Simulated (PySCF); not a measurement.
Frequency calculation, with input and output: SO3

- system: SO3
- method: B3LYP/pcSseg-2 displacements along normal modes, gas phase (PySCF 2.14.0)

The input sets isotopic masses.

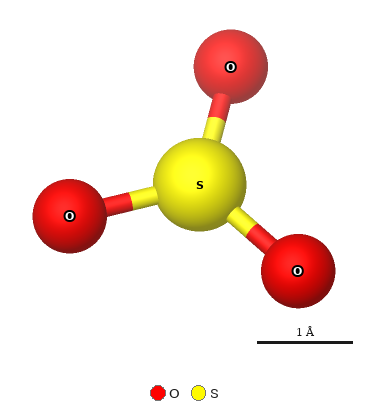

**Figure 1.** The structure as given in the input (ball-and-stick view, seen at a tilt). Bond lengths as drawn: O–S 1.43 Å.

**Input file**
```
{"job": {"xc": "B3LYP", "basis": "pcSseg-2", "grid": 2, "temperatures": [200, 298.15], "kind": "vib", "mass_numbers": [16, 32, 16, 16]}, "charge": 0, "multiplicity": 1}
O     -0.762176    -1.198012    -0.017779
S      0.010269     0.004769    -0.022868
O     -0.645016     1.274952    -0.000676
O      1.437860    -0.062618    -0.050093
```

The first line tells a small driver script what to run in PySCF; the rest is the geometry in Å.

Launched with:
```bash
OMP_NUM_THREADS=1 python <driver script> task.json out
```

**What the program printed**
```
mode    cm-1    km/mol   phi_rrr   E(+)/cm-1  E(-)/cm-1
  1    482.31    37.82       0.1      86.86      86.86
  2    521.62    30.99      20.9      94.67      93.17
  3    521.90    30.98      16.1      94.55      93.39
  4   1061.68     0.00     191.9     198.15     184.33
  5   1385.88   214.90    -177.1     243.45     256.19
  6   1386.28   214.92     118.8     254.15     245.60
```

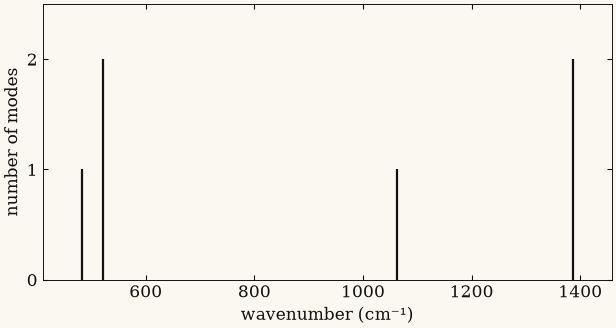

**Figure 2.** Harmonic vibrational wavenumbers from the force constants; neighbouring modes closer than 4 cm⁻¹ are counted in one stick. 6 modes from 482 to 1386 cm⁻¹, none imaginary.

**Key numbers**

| quantity | value |
| --- | --- |
| outcome | converged |
| wavenumbers, lowest and highest | 482 and 1386 cm⁻¹ |
| hardware | 1 CPU thread, shared host |
| wall time | 70 s |
| peak memory | 0.57 GiB |

Hardware: one thread of Intel Xeon 6975P-C. The machine was shared with other jobs.
